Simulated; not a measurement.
**Ga3SiAu: a trial structure relaxed**

Where does Ga3SiAu go from the start given, cubic perovskite type (Pm-3m, No. 221)?

Method: DFT PBE, scalar-relativistic, plane waves, PAW.

## (1) The starting structure

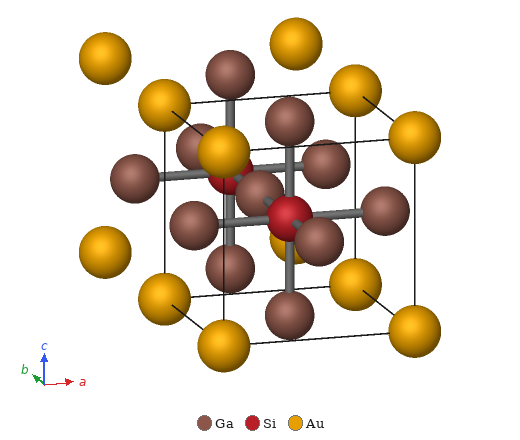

Start, viewed slightly off an axis; gallium brown, silicon red, gold amber. 1×2×1 cells are drawn. Atoms on the faces are drawn again on the opposite ones.

Structure file:

```cif
data_structure
_symmetry_space_group_name_H-M 'P 1'
_symmetry_Int_Tables_number 1
_cell_length_a 4.3365
_cell_length_b 4.3365
_cell_length_c 4.3365
_cell_angle_alpha 90.000
_cell_angle_beta 90.000
_cell_angle_gamma 90.000
_cell_volume 81.55
loop_
_atom_site_label
_atom_site_type_symbol
_atom_site_fract_x
_atom_site_fract_y
_atom_site_fract_z
_atom_site_occupancy
Ga1 Ga 0.00000 0.50000 0.50000 1
Ga2 Ga 0.50000 0.00000 0.50000 1
Ga3 Ga 0.50000 0.50000 0.00000 1
Si1 Si 0.50000 0.50000 0.50000 1
Au1 Au 0.00000 0.00000 0.00000 1
```

## (2) A first look at the start

Contents of input.yaml:

```yaml
crystal:
  lattice:
    - [4.3365018428, 0.0, 0.0]
    - [0.0, 4.3365018428, 0.0]
    - [0.0, 0.0, 4.3365018428]
  atoms:
    - { symbol: Ga, position: [0.0, 0.5, 0.5] }
    - { symbol: Ga, position: [0.5, 0.0, 0.5] }
    - { symbol: Ga, position: [0.5, 0.5, 0.0] }
    - { symbol: Si, position: [0.5, 0.5, 0.5] }
    - { symbol: Au, position: [0.0, 0.0, 0.0] }
basis:
  ecutwfc: 420
kpoints:
  mp_grid: { grid: [4, 4, 4] }
hamiltonian:
  xc: pbe
scf:
  occupations: { method: gaussian, width: 0.1 }
  lower_state_search: "off"
output:
  forces: true
  stress: true
  eigenvalues: true
```

Launch:

```console
$ dft run input.yaml --threads 1 --pin off --max-ram 2560MiB --backend cpu --events-out ev --progress --plain --runs-dir out
```

The log of the run, cut to the lines that bear on the results:

```text
Warning: RAYON_NUM_THREADS=1 ignored (pool sized by the plan → 1); use --threads N
[...]
Pseudopotentials: kind: paw
Pseudopotential: Ga, paw, valence charge 13, recommended cutoff 420 eV (normal), Ga.paw
Pseudopotential: Si, paw, valence charge 4, recommended cutoff 420 eV (normal), Si.paw
Pseudopotential: Au, paw, valence charge 19, recommended cutoff 420 eV (normal), Au.paw
Functional definition: PBE
[...]
Crystal: 5 atoms, lattice volume = 81.549 Å³
Basis set: ecut = 420 eV, 1575 PW (Γ), exchange–correlation on 60×60×60 points (8 copies of the dense FFT grid, shifted against one another)
Bands: 38, of which v1, the nominal top of the filled ones, is band 31 counted from 1 (30 counted from 0)
Symmetry: 48 space group operations
[...]
SCF converged after 8 iterations
Free energy (F): -25129.880395 eV
[...]
E sigma→0 (E₀):  -25129.869252 eV
Entropy (-TS):   -0.022286 eV (-4.457 meV/atom)
Fermi energy:    13.285368 eV
[...]
--- Forces (eV/Å), atoms counted from 1 ---
  atom   1  Ga     0.00000000     0.00000000    -0.00000000
  atom   2  Ga     0.00000000    -0.00000000    -0.00000000
  atom   3  Ga     0.00000000     0.00000000    -0.00000000
  atom   4  Si     0.00000000     0.00000000    -0.00000000
  atom   5  Au    -0.00000000     0.00000000    -0.00000000
[...]
--- Stress (GPa, compression-positive) ---
       29.729581       0.000000       0.000000
        0.000000      29.729581      -0.000000
        0.000000       0.000000      29.729581
  P = ⅓ Tr σ = 29.7296 GPa (297.296 kbar)
--- Band table (eV; the first three rows and the last of 10) ---
[...]
```

Wall time 5 s (1 thread of AMD EPYC (Zen 3), shared host); peak memory 0.37 GiB.

The probe gives pressure 29.7 GPa, largest force 0.00 eV/Å, gap on this mesh none (metal). With stress or forces this large, a rough relaxation on a coarse mesh goes ahead of the careful one.

(Part 1 of 3 ends here.)
